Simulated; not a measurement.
# HfTa4F: what a guessed cell relaxes into, part 2 of 3

Aim: relax a trial structure of HfTa4F and see where it ends.

DFT PBE, scalar-relativistic, plane waves, PAW. Earlier steps stand in the parts before.

## Step 4: Rough relaxation on the coarse mesh

Input file input.yaml:

```yaml
crystal:
  lattice:
    - [3.67840676, 0.0, 0.0]
    - [0.0, 4.09181644, 0.0]
    - [0.0, 0.0, 6.63833712]
  atoms:
    - { symbol: Hf, position: [0.0, 0.0, 0.5] }
    - { symbol: Ta, position: [0.5, 0.5, 0.5] }
    - { symbol: Ta, position: [0.0, 0.5, 0.80811936] }
    - { symbol: Ta, position: [0.0, 0.5, 0.19188064] }
    - { symbol: Ta, position: [0.0, 0.5, 0.5] }
    - { symbol: F, position: [0.0, 0.0, 0.0] }
basis:
  ecutwfc: 420
kpoints:
  mp_grid: { grid: [6, 4, 4] }
hamiltonian:
  xc: pbe
scf:
  occupations: { method: gaussian, width: 0.1 }
  lower_state_search: "off"
output:
  forces: true
  stress: true
  eigenvalues: true
relax:
  adjacent_minimum: "off"
  f_tol: 0.04
  max_steps: 70
  cell: { stress_tol: 0.4 }
```

Launch:

```console
$ dft run input.yaml --threads 1 --pin off --max-ram 2560MiB --backend cpu --events-out ev --progress --plain --runs-dir out
```

The log of the run:

```text
Warning: RAYON_NUM_THREADS=1 ignored (pool sized by the plan → 1); use --threads N
Engine: dft, aarch64-unknown-linux-gnu
Pseudopotentials: kind: paw
Pseudopotential: Hf, paw, valence charge 26, recommended cutoff 420 eV (normal), Hf.paw
Pseudopotential: Ta, paw, valence charge 13, recommended cutoff 420 eV (normal), Ta.paw
Pseudopotential: F, paw, valence charge 7, recommended cutoff 420 eV (normal), F.paw
Functional definition: PBE
  parameter kappa = 0.804
  parameter beta = 0.06672455060314922
  exchange = pbe_x(kappa = kappa, mu = beta*pi^2/3)
  correlation = pbe_c(beta = beta)
Crystal: 6 atoms, lattice volume = 99.916 Å³
Basis set: ecut = 420 eV, 1935 PW (Γ), exchange–correlation on 50×60×90 points (8 copies of the dense FFT grid, shifted against one another)
Bands: 51, of which v1, the nominal top of the filled ones, is band 43 counted from 1 (42 counted from 0)
Symmetry: 8 space group operations
Space group: Pmmm (ITA 47), of the structure as read, at distance tolerance 4.6e-5 Å
k-points: 36 of 96
Non-local potential: Hf, projectors of the file, l = 0: 3, l = 1: 2, l = 2: 2, l = 3: 3
Non-local potential: Ta, projectors of the file, l = 0: 3, l = 1: 2, l = 2: 2, l = 3: 1
Non-local potential: F, projectors of the file, l = 0: 2, l = 1: 2, l = 2: 1
PAW form: soft (Blöchl's): semilocal exchange-correlation on the pseudo side does not see the compensation charge
PAW one-centre angular grid: Hf, 590 points (default); XC on 64 Gauss nodes
PAW one-centre angular grid: Ta, 590 points (default); XC on 64 Gauss nodes
PAW one-centre angular grid: F, 110 points (default); XC on 64 Gauss nodes
Initial density: superposition of atomic densities (neutral atoms: chi_scale 0, normalization atom), corrected by the library's trained network
Initial wavefunctions: pseudopotential atomic-orbital guess
Functional: x = pbe(κ = 0.804, μ = 0.2195149727645171), c = pbe(β = 0.06672455060314922)
SCF iter   1: F=—  HF=-56220.873824 eV  |F-HF|=—  |Δ(HF+E_count)|=         —  Δρ=5.78e-2  dr2=3.97e0  ethr=1.77e-3  ⟨swp⟩=6.9  Hψ=7635  notcnv=0
preconditioner: auto → LDOS  [metal: Δε(μ)=0.017 eV  Ē_g=9.294 eV  σ=0.100 eV  W_gap=0.10  n_scr=36 (ndim 8)  ℏωp=24.9 eV  f_vac=0.067  D(μ)=4.79/eV (n_scr^D=38)  β→1.0]
SCF iter   2: F=—  HF=-56220.264393 eV  |F-HF|=—  |Δ(HF+E_count)|=   6.09e-1  Δρ=2.14e-2  dr2=5.08e-1  ethr=1.77e-3  ⟨swp⟩=3.1  Hψ=3942  notcnv=0  defer=69
SCF iter   3: F=—  HF=-56220.167020 eV  |F-HF|=—  |Δ(HF+E_count)|=   9.74e-2  Δρ=5.08e-3  dr2=3.75e-2  ethr=5.98e-4  ⟨swp⟩=2.7  Hψ=3214  notcnv=0  defer=66
SCF iter   4: F=—  HF=-56220.158094 eV  |F-HF|=—  |Δ(HF+E_count)|=   8.93e-3  Δρ=1.72e-3  dr2=3.37e-3  ethr=4.41e-5  ⟨swp⟩=2.0  Hψ=3200  notcnv=0  defer=66
SCF iter   5: F=—  HF=-56220.156525 eV  |F-HF|=—  |Δ(HF+E_count)|=   1.57e-3  Δρ=6.95e-4  dr2=3.38e-4  ethr=3.97e-6  ⟨swp⟩=2.1  Hψ=3146  notcnv=0  defer=66
SCF iter   6: F=—  HF=-56220.156669 eV  |F-HF|=—  |Δ(HF+E_count)|=   1.43e-4  Δρ=2.61e-4  dr2=5.67e-5  ethr=3.97e-7  ⟨swp⟩=2.0  Hψ=3168  notcnv=0  defer=66
SCF iter   7: F=—  HF=-56220.156955 eV  |F-HF|=—  |Δ(HF+E_count)|=   2.86e-4  Δρ=8.60e-5  dr2=4.48e-6  ethr=6.67e-8  ⟨swp⟩=2.1  Hψ=2917  notcnv=0  defer=66
SCF iter   8: F=—  HF=-56220.156957 eV  |F-HF|=—  |Δ(HF+E_count)|=   2.74e-6  Δρ=1.98e-5  dr2=2.54e-7  ethr=5.27e-9  ⟨swp⟩=2.0  Hψ=2573  notcnv=0  defer=66
SCF iter   9: F=-56220.156958 eV  HF=-56220.156958 eV  |F-HF|=5.11e-9  |Δ(HF+E_count)|=   1.05e-7  Δρ=4.54e-6  dr2=1.04e-8  ethr=1.18e-10  ⟨swp⟩=12.6  Hψ=8198  notcnv=0
SCF 1 converged in 9 iterations: F = -56220.156958 eV  dr2 = 1.04e-8
relax step   1: F+E_penalty+E_count = -56220.15695760 eV  Δ(F+E_penalty+E_count) = +0.000e0 eV  max|allowed force component| = 1.521e1 eV/Å  Δτ_max = 0.0000 Å  P = +148.233 GPa  Ω = 99.916 Å³  (9 SCF iters, dr2 threshold 1.00e-7 eV, accepted)
Crystal: 6 atoms, lattice volume = 110.712 Å³
Basis set: ecut = 420 eV, 2173 PW (Γ), exchange–correlation on 50×60×90 points (8 copies of the dense FFT grid, shifted against one another)
Initial density: handed on by an earlier stage of this run
Initial wavefunctions: those handed on with the density
SCF iter   1: F=—  HF=-56233.560301 eV  |F-HF|=—  |Δ(HF+E_count)|=         —  Δρ=6.93e-2  dr2=3.15e1  ethr=3.10e-3  ⟨swp⟩=9.0  Hψ=7793  notcnv=0
preconditioner: auto → LDOS  [metal: Δε(μ)=0.005 eV  Ē_g=7.911 eV  σ=0.100 eV  W_gap=0.03  n_scr=36 (ndim 8)  ℏωp=23.1 eV  f_vac=0.076  D(μ)=3.85/eV (n_scr^D=36)  β→1.0]
SCF iter   2: F=—  HF=-56232.854177 eV  |F-HF|=—  |Δ(HF+E_count)|=   7.06e-1  Δρ=5.91e-2  dr2=1.60e1  ethr=3.10e-3  ⟨swp⟩=4.9  Hψ=4732  notcnv=0  defer=66
SCF iter   3: F=—  HF=-56230.851525 eV  |F-HF|=—  |Δ(HF+E_count)|=    2.00e0  Δρ=1.25e-2  dr2=3.01e-1  ethr=3.10e-3  ⟨swp⟩=3.9  Hψ=3886  notcnv=0  defer=71
SCF iter   4: F=—  HF=-56230.815835 eV  |F-HF|=—  |Δ(HF+E_count)|=   3.57e-2  Δρ=2.76e-3  dr2=1.30e-2  ethr=3.54e-4  ⟨swp⟩=2.3  Hψ=3024  notcnv=0  defer=70
SCF iter   5: F=—  HF=-56230.815081 eV  |F-HF|=—  |Δ(HF+E_count)|=   7.54e-4  Δρ=1.20e-3  dr2=2.66e-3  ethr=1.53e-5  ⟨swp⟩=2.0  Hψ=3163  notcnv=0  defer=70
SCF iter   6: F=—  HF=-56230.813950 eV  |F-HF|=—  |Δ(HF+E_count)|=   1.13e-3  Δρ=5.04e-4  dr2=4.00e-4  ethr=3.12e-6  ⟨swp⟩=2.0  Hψ=3165  notcnv=0  defer=70
SCF iter   7: F=—  HF=-56230.814192 eV  |F-HF|=—  |Δ(HF+E_count)|=   2.42e-4  Δρ=1.69e-4  dr2=3.61e-5  ethr=4.71e-7  ⟨swp⟩=2.0  Hψ=3202  notcnv=0  defer=70
SCF iter   8: F=—  HF=-56230.814195 eV  |F-HF|=—  |Δ(HF+E_count)|=   2.96e-6  Δρ=4.73e-5  dr2=3.54e-6  ethr=4.24e-8  ⟨swp⟩=2.0  Hψ=2810  notcnv=0  defer=70
SCF iter   9: F=-56230.814195 eV  HF=-56230.814195 eV  |F-HF|=8.34e-9  |Δ(HF+E_count)|=   2.47e-7  Δρ=1.08e-5  dr2=8.08e-8  ethr=7.06e-10  ⟨swp⟩=13.6  Hψ=10045  notcnv=0
SCF 2 converged in 9 iterations: F = -56230.814195 eV  dr2 = 8.08e-8
relax step   2: F+E_penalty+E_count = -56230.81419545 eV  Δ(F+E_penalty+E_count) = -1.066e1 eV  max|allowed force component| = 6.022e0 eV/Å  Δτ_max = 0.1032 Å  P = +91.902 GPa  Ω = 110.712 Å³  energy of the carried Pulay correction = -2.022e-2 eV  (9 SCF iters, dr2 threshold 6.00e-7 eV, accepted)
Crystal: 6 atoms, lattice volume = 123.895 Å³
Basis set: ecut = 420 eV, 2437 PW (Γ), exchange–correlation on 50×60×90 points (8 copies of the dense FFT grid, shifted against one another)
SCF iter   1: F=—  HF=-56240.317062 eV  |F-HF|=—  |Δ(HF+E_count)|=         —  Δρ=7.03e-2  dr2=3.78e1  ethr=3.10e-3  ⟨swp⟩=9.6  Hψ=8002  notcnv=0
preconditioner: auto → LDOS  [metal: Δε(μ)=0.018 eV  Ē_g=7.525 eV  σ=0.100 eV  W_gap=0.10  n_scr=36 (ndim 8)  ℏωp=21.9 eV  f_vac=0.084  D(μ)=5.35/eV (n_scr^D=46)  β→1.0]
SCF iter   2: F=—  HF=-56238.494331 eV  |F-HF|=—  |Δ(HF+E_count)|=    1.82e0  Δρ=4.96e-2  dr2=1.01e1  ethr=3.10e-3  ⟨swp⟩=4.5  Hψ=4463  notcnv=0  defer=65
SCF iter   3: F=—  HF=-56237.457585 eV  |F-HF|=—  |Δ(HF+E_count)|=    1.04e0  Δρ=1.25e-2  dr2=1.94e-1  ethr=3.10e-3  ⟨swp⟩=3.5  Hψ=3456  notcnv=0  defer=74
SCF iter   4: F=—  HF=-56237.422883 eV  |F-HF|=—  |Δ(HF+E_count)|=   3.47e-2  Δρ=3.75e-3  dr2=1.58e-2  ethr=2.28e-4  ⟨swp⟩=2.2  Hψ=3331  notcnv=0  defer=72
SCF iter   5: F=—  HF=-56237.423859 eV  |F-HF|=—  |Δ(HF+E_count)|=   9.76e-4  Δρ=1.89e-3  dr2=4.92e-3  ethr=1.86e-5  ⟨swp⟩=2.0  Hψ=3243  notcnv=0  defer=72
SCF iter   6: F=—  HF=-56237.420543 eV  |F-HF|=—  |Δ(HF+E_count)|=   3.32e-3  Δρ=5.11e-4  dr2=3.13e-4  ethr=5.79e-6  ⟨swp⟩=2.0  Hψ=3167  notcnv=0  defer=72
SCF iter   7: F=—  HF=-56237.421110 eV  |F-HF|=—  |Δ(HF+E_count)|=   5.66e-4  Δρ=1.94e-4  dr2=6.25e-5  ethr=3.68e-7  ⟨swp⟩=2.3  Hψ=3204  notcnv=0  defer=72
SCF iter   8: F=—  HF=-56237.421115 eV  |F-HF|=—  |Δ(HF+E_count)|=   5.75e-6  Δρ=4.67e-5  dr2=4.14e-6  ethr=7.35e-8  ⟨swp⟩=2.0  Hψ=3011  notcnv=0  defer=72
SCF iter   9: F=-56237.421115 eV  HF=-56237.421115 eV  |F-HF|=8.96e-8  |Δ(HF+E_count)|=   1.29e-7  Δρ=1.04e-5  dr2=2.03e-7  ethr=7.06e-10  ⟨swp⟩=13.1  Hψ=9909  notcnv=0
SCF 3 converged in 9 iterations: F = -56237.421115 eV  dr2 = 2.03e-7
relax step   3: F+E_penalty+E_count = -56237.42111525 eV  Δ(F+E_penalty+E_count) = -6.607e0 eV  max|allowed force component| = 1.969e0 eV/Å  Δτ_max = 0.0588 Å  P = +52.964 GPa  Ω = 123.895 Å³  energy of the carried Pulay correction = -4.229e-2 eV  (9 SCF iters, dr2 threshold 6.00e-7 eV, accepted)
[... from here on, the SCF cycles and remarks between the steps are left out ...]
relax step   4: F+E_penalty+E_count = -56241.15996401 eV  Δ(F+E_penalty+E_count) = -3.739e0 eV  max|allowed force component| = 4.686e-1 eV/Å  Δτ_max = 0.0354 Å  P = +28.052 GPa  Ω = 138.149 Å³  energy of the carried Pulay correction = -6.344e-2 eV  (10 SCF iters, dr2 threshold 6.00e-7 eV, accepted)
relax step   5: F+E_penalty+E_count = -56243.10540662 eV  Δ(F+E_penalty+E_count) = -1.945e0 eV  max|allowed force component| = 1.755e-2 eV/Å  Δτ_max = 0.0131 Å  P = +13.576 GPa  Ω = 151.998 Å³  energy of the carried Pulay correction = -8.176e-2 eV  (11 SCF iters, dr2 threshold 6.00e-7 eV, accepted)
relax step   6: F+E_penalty+E_count = -56243.83405704 eV  Δ(F+E_penalty+E_count) = -7.287e-1 eV  max|allowed force component| = 1.451e-1 eV/Å  Δτ_max = 0.0055 Å  P = +3.162 GPa  Ω = 163.610 Å³  energy of the carried Pulay correction = -9.568e-2 eV  (9 SCF iters, dr2 threshold 6.00e-7 eV, accepted)
relax step   7: F+E_penalty+E_count = -56243.88849543 eV  Δ(F+E_penalty+E_count) = -5.444e-2 eV  max|allowed force component| = 1.334e-1 eV/Å  Δτ_max = 0.0008 Å  P = -0.028 GPa  Ω = 167.550 Å³  energy of the carried Pulay correction = -1.001e-1 eV  (7 SCF iters, dr2 threshold 6.00e-7 eV, accepted)
relax step   8: F+E_penalty+E_count = -56243.89036077 eV  Δ(F+E_penalty+E_count) = -1.865e-3 eV  max|allowed force component| = 9.861e-2 eV/Å  Δτ_max = 0.0020 Å  P = -0.105 GPa  Ω = 167.588 Å³  energy of the carried Pulay correction = -1.002e-1 eV  (5 SCF iters, dr2 threshold 6.00e-7 eV, accepted)
relax step   9: F+E_penalty+E_count = -56243.89144996 eV  Δ(F+E_penalty+E_count) = -1.089e-3 eV  max|allowed force component| = 1.349e-2 eV/Å  Δτ_max = 0.0041 Å  P = +0.018 GPa  Ω = 167.361 Å³  energy of the carried Pulay correction = -9.993e-2 eV  (6 SCF iters, dr2 threshold 6.00e-7 eV, accepted)
relax step  10: F+E_penalty+E_count = -56244.93834401 eV  Δ(F+E_penalty+E_count) = -1.047e0 eV  max|allowed force component| = 2.958e-2 eV/Å  Δτ_max = 0.0000 Å  P = +6.285 GPa  Ω = 167.361 Å³  stress off target by 9.40e0 GPa  SCF on the basis re-selected at this cell (its energy is not comparable with the rows above)  (9 SCF iters)
relax step  11: F+E_penalty+E_count = -56245.22119106 eV  Δ(F+E_penalty+E_count) = -2.828e-1 eV  max|allowed force component| = 2.609e-3 eV/Å  Δτ_max = 0.0012 Å  P = +0.725 GPa  Ω = 179.334 Å³  energy of the carried Pulay correction = -1.093e-2 eV  (9 SCF iters, dr2 threshold 6.00e-7 eV, accepted)
relax step  12: F+E_penalty+E_count = -56245.22339071 eV  Δ(F+E_penalty+E_count) = -2.200e-3 eV  max|allowed force component| = 7.211e-3 eV/Å  Δτ_max = 0.0006 Å  P = -0.139 GPa  Ω = 181.770 Å³  energy of the carried Pulay correction = -1.390e-2 eV  (7 SCF iters, dr2 threshold 6.00e-7 eV, accepted)
Basis set: ecut = 420 eV, 3549 PW (Γ), exchange–correlation on 72×72×100 points (8 copies of the dense FFT grid, shifted against one another)
iter 1 solved again at ethr=2.20e-7 eV; its pass at ethr=3.10e-3 eV (dr2=1.87e-4 eV) is discarded
SCF iter   1: F=—  HF=-56245.233174 eV  |F-HF|=—  |Δ(HF+E_count)|=         —  Δρ=5.89e-4  dr2=7.73e-5  ethr=2.20e-7  ⟨swp⟩=4.2  Hψ=11913  notcnv=0
preconditioner: auto → LDOS  [metal: Δε(μ)=0.009 eV  Ē_g=6.792 eV  σ=0.100 eV  W_gap=0.05  n_scr=36 (ndim 8)  ℏωp=18.1 eV  f_vac=0.138  D(μ)=7.64/eV (n_scr^D=58)  β→1.0]
SCF iter   2: F=—  HF=-56245.239598 eV  |F-HF|=—  |Δ(HF+E_count)|=   6.42e-3  Δρ=2.99e-4  dr2=9.73e-5  ethr=9.09e-8  ⟨swp⟩=3.0  Hψ=2750  notcnv=0
SCF iter   3: F=—  HF=-56245.239534 eV  |F-HF|=—  |Δ(HF+E_count)|=   6.49e-5  Δρ=4.55e-5  dr2=1.76e-6  ethr=9.09e-8  ⟨swp⟩=2.0  Hψ=2552  notcnv=0
SCF iter   4: F=—  HF=-56245.239575 eV  |F-HF|=—  |Δ(HF+E_count)|=   4.09e-5  Δρ=1.30e-5  dr2=3.58e-7  ethr=2.07e-9  ⟨swp⟩=2.0  Hψ=3222  notcnv=0
SCF iter   5: F=—  HF=-56245.239575 eV  |F-HF|=—  |Δ(HF+E_count)|=   2.92e-7  Δρ=4.00e-6  dr2=5.31e-8  ethr=4.22e-10  ⟨swp⟩=2.0  Hψ=3215  notcnv=0
SCF iter   6: F=—  HF=-56245.239575 eV  |F-HF|=—  |Δ(HF+E_count)|=   5.09e-8  Δρ=1.38e-6  dr2=1.14e-8  ethr=6.25e-11  ⟨swp⟩=2.0  Hψ=3220  notcnv=0
SCF iter   7: F=-56245.239575 eV  HF=-56245.239575 eV  |F-HF|=1.67e-10  |Δ(HF+E_count)|=   2.80e-9  Δρ=4.23e-7  dr2=6.72e-10  ethr=4.52e-12  ⟨swp⟩=6.0  Hψ=6277  notcnv=0
SCF 13 converged in 7 iterations: F = -56245.239575 eV  dr2 = 6.72e-10
relax step  13: F+E_penalty+E_count = -56245.23957486 eV  Δ(F+E_penalty+E_count) = -1.618e-2 eV  max|allowed force component| = 7.647e-3 eV/Å  Δτ_max = 0.0000 Å  P = -0.105 GPa  Ω = 181.770 Å³  stress off target by 2.01e-1 GPa  SCF on the basis re-selected at this cell (its energy is not comparable with the rows above)  (7 SCF iters)
basis re-selected at this cell: Δ(F+E_penalty+E_count) = -1.618e-2 eV, ΔP = +0.034 GPa vs the last step (what re-selecting the basis moved, of the pressure what is left beyond the Pulay correction that the steps carried, after the strain that the cell walked since its last selection, with what the two solves' SCF thresholds leave and, on support functions, any second-order correction that the steps lacked; it is no measure of the basis error at this ecutwfc). The dense FFT grid was sized anew with the basis: this SCF ran on 36×36×50 points, the steps before it on 32×36×50, so part of this shift can come from that change (see relax.cell in the input reference). This SCF's stress stands 2.01e-1 GPa from its target on what of the cell is left free (relax.cell.stress_tol is 4.00e-1 GPa) and its largest allowed force component is 7.65e-3 eV/Å (relax.f_tol is 4.00e-2 eV/Å): within both
SCF converged after 7 iterations
Free energy (F): -56245.239575 eV
Harris-Foulkes:  -56245.239575 eV  (|F-HF|=1.67e-10)
Internal energy: -56245.201398 eV  (E = F + TS)
E sigma→0 (E₀):  -56245.220487 eV
Entropy (-TS):   -0.038176 eV (-6.363 meV/atom)
Fermi energy:    8.456588 eV
--- Per-component energies (eV) ---
  E_band       = -1253.930478
  E_kinetic    = 2083.610186
  E_local      = -14395.206207  (includes V_loc(G=0)·N_el)
  E_nonlocal   = -1105.000104
  E_hartree    = 6213.292329
  E_xc         = -1242.502820
  E_vxc        = -1169.561386  (∫ρ·V_xc dr)
  E_paw        = -40714.639480  (= ΣΔE_a)
  E_vpaw       = 905.638462  (= ΣTr[D̂ρ^β])
  E_aug_tail   = 0.002613  (compensation charges beyond the density's cutoff)
  E_ewald      = -7084.757916
  E_smearing   = -0.038176  (= −TS)
  E_closure    = -0.000000  (closes the sum)
  Σ components = -56245.239575   (vs F -56245.239575, Δ=0.00e0)
--- Forces (eV/Å), atoms counted from 1 ---
  atom   1  Hf     0.00000000     0.00000000     0.00000000
  atom   2  Ta    -0.00000000     0.00000000     0.00000000
  atom   3  Ta     0.00000000     0.00000000    -0.00764702
  atom   4  Ta     0.00000000     0.00000000     0.00764702
  atom   5  Ta    -0.00000000     0.00000000     0.00000000
  atom   6  F      0.00000000     0.00000000     0.00000000
  max |Σ_I F_I| component: 7.59e-30 eV/Å
--- Stress (GPa, compression-positive) ---
       -0.201454       0.000000       0.000000
        0.000000      -0.044896       0.000000
        0.000000       0.000000      -0.070027
  P = ⅓ Tr σ = -0.1055 GPa (-1.055 kbar)
--- Band table (eV; the first three rows and the last of 36) ---
  k-point 0: bands = ["-60.1061", "-59.9222", "-59.7348", "-57.9381", "-53.9885", "-27.0738", "-27.0635", "-26.8546", "-26.6510", "-26.6371", "-26.4517", "-26.3173", "-26.2822", "-25.9131", "-25.3744", "-24.2312", "-23.8449", "-22.7065", "-22.6323", "-21.8916", "-14.3246", "-4.0332", "-4.0331", "-3.9581", "-3.9561", "-3.9194", "-3.9008", "-3.8855", "2.6752", "3.1416", "3.7381", "4.4427", "4.9558", "5.0296", "5.4165", "5.4997", "5.6089", "6.6291", "7.2429", "7.4158", "7.5051", "7.7743", "7.9719", "8.9497", "9.5864", "9.6956", "9.8087", "9.8995", "10.6010", "10.9979", "11.2880"]
  k-point 1: bands = ["-60.1050", "-59.9235", "-59.7347", "-57.9380", "-53.9885", "-27.1824", "-27.0616", "-26.8516", "-26.6572", "-26.6411", "-26.4476", "-26.2851", "-26.2818", "-25.7074", "-25.3738", "-24.3682", "-23.8448", "-22.7066", "-22.6323", "-21.8916", "-14.3245", "-4.0332", "-4.0331", "-3.9581", "-3.9561", "-3.9194", "-3.9008", "-3.8855", "2.7727", "3.1304", "3.8021", "4.4398", "4.9592", "5.2261", "5.2302", "5.4796", "5.5337", "6.7012", "6.9829", "7.6372", "7.7737", "8.1255", "8.2750", "8.8681", "9.1405", "9.7570", "9.8651", "9.9071", "10.4337", "10.6487", "10.6690"]
  k-point 2: bands = ["-60.1039", "-59.9248", "-59.7346", "-57.9378", "-53.9885", "-27.2676", "-27.0596", "-26.8486", "-26.6631", "-26.6451", "-26.4437", "-26.2814", "-26.2713", "-25.4584", "-25.3731", "-24.5534", "-23.8447", "-22.7068", "-22.6323", "-21.8916", "-14.3244", "-4.0332", "-4.0331", "-3.9581", "-3.9561", "-3.9194", "-3.9008", "-3.8855", "2.8484", "3.1190", "3.9078", "4.4364", "4.9626", "5.0886", "5.3754", "5.5071", "5.5169", "6.5738", "7.2534", "7.4544", "8.3528", "8.3701", "8.5624", "8.7993", "9.1427", "9.3384", "9.3419", "9.5457", "9.9931", "10.1404", "10.6280"]
  k-point 35: bands = ["-60.1039", "-59.9245", "-59.7225", "-57.9493", "-53.9955", "-27.2605", "-26.8514", "-26.6674", "-26.6422", "-26.4576", "-26.2601", "-26.2458", "-26.2288", "-25.4576", "-24.8746", "-24.8515", "-24.5627", "-22.7268", "-22.6650", "-22.6545", "-14.3088", "-4.0336", "-4.0329", "-3.9587", "-3.9577", "-3.9286", "-3.9128", "-3.9101", "2.9096", "3.9842", "4.3155", "6.0607", "6.1057", "6.1096", "6.1606", "6.2341", "6.3305", "7.2500", "7.7036", "8.0341", "8.5664", "8.5692", "8.8921", "8.9096", "8.9836", "9.5318", "9.6275", "9.6297", "9.8374", "9.9675", "10.0666"]
--- Relaxed structure (11 steps of the walk, 11 accepted, 2 SCFs on fresh bases) ---
  F+E_penalty+E_count = -56245.23957486 eV   max|allowed force component| = 7.647e-3 eV/Å   (the final SCF, on the basis selected at the relaxed cell)
  cell:  # Å, volume = 181.7697 Å³
    - [4.88007878112974, 0.0, 0.0]
    - [0.0, 4.987934272551244, 0.0]
    - [0.0, 0.0, 7.467476191975791]
  atoms:
    - { symbol: Hf, position: [3.9319421249969174e-35, -3.922320670676753e-35, 0.5] }
    - { symbol: Ta, position: [0.5, 0.5, 0.5] }
    - { symbol: Ta, position: [-2.633225220251512e-35, 0.5, 0.8393160583732243] }
    - { symbol: Ta, position: [-3.425749315667015e-36, 0.5, 0.16068394162677552] }
    - { symbol: Ta, position: [-1.3038299634255058e-35, 0.5, 0.5] }
    - { symbol: F, position: [-2.2855372300047104e-35, -3.922320670676753e-35, 0.0] }
```

It took 3.9 min on 1 thread of Arm Neoverse V1, shared host; peak memory 0.57 GiB.

Step by step:

| step | energy from step 1 (eV/cell) | largest force component (eV/Å) | pressure (GPa) | volume (Å³) |
| --- | --- | --- | --- | --- |
| 1 | 0.0000 | 15.2099 | 148.23 | 99.92 |
| 2 | -10.6572 | 6.0220 | 91.90 | 110.71 |
| 3 | -17.2642 | 1.9692 | 52.96 | 123.89 |
| 4 | -21.0030 | 0.4686 | 28.05 | 138.15 |
| 5 | -22.9484 | 0.0176 | 13.58 | 152.00 |
| 6 | -23.6771 | 0.1451 | 3.16 | 163.61 |
| 7 | -23.7315 | 0.1334 | -0.03 | 167.55 |
| 8 | -23.7334 | 0.0986 | -0.11 | 167.59 |
| 9 | -23.7345 | 0.0135 | 0.02 | 167.36 |
| 10 | -24.7814 | 0.0296 | 6.29 | 167.36 |
| 11 | -25.0642 | 0.0026 | 0.72 | 179.33 |
| 12 | -25.0664 | 0.0072 | -0.14 | 181.77 |
| 13 | -25.0826 | 0.0076 | -0.11 | 181.77 |

Step 1 is the start. Steps 10, 13 each repeat the geometry before them on a plane-wave basis chosen anew, so the energy can jump there without any move.

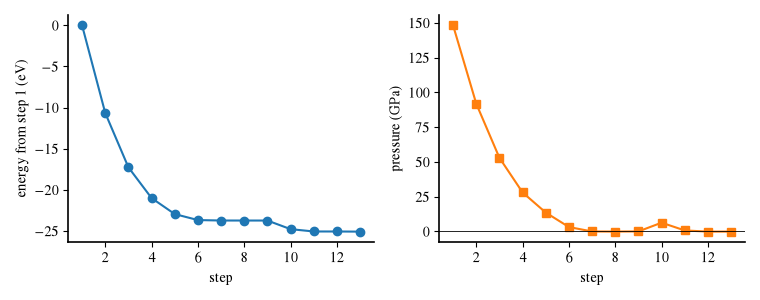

Energy and pressure along the relaxation.

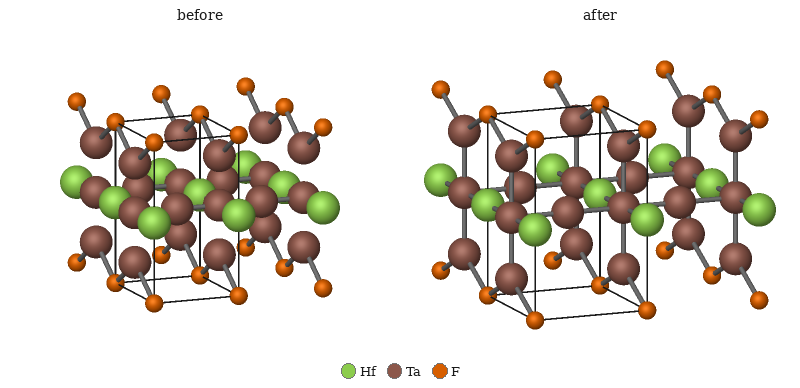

Before and after, at one scale.

|  | before | after | change |
| --- | --- | --- | --- |
| a (Å) | 3.678 | 4.880 | +32.7 % |
| b (Å) | 4.092 | 4.988 | +21.9 % |
| c (Å) | 6.638 | 7.467 | +12.5 % |
| volume (Å³/atom) | 16.65 | 30.29 | +81.9 % |
| shortest distance (Å) | 1.839 | 2.400 | +30.5 % |
| space group (0.01 Å) | Pmmm | Pmmm | same |

The run keeps the 8 symmetry operations of the start, so it could not have lowered the symmetry.

(Part 2 of 3 ends here.)
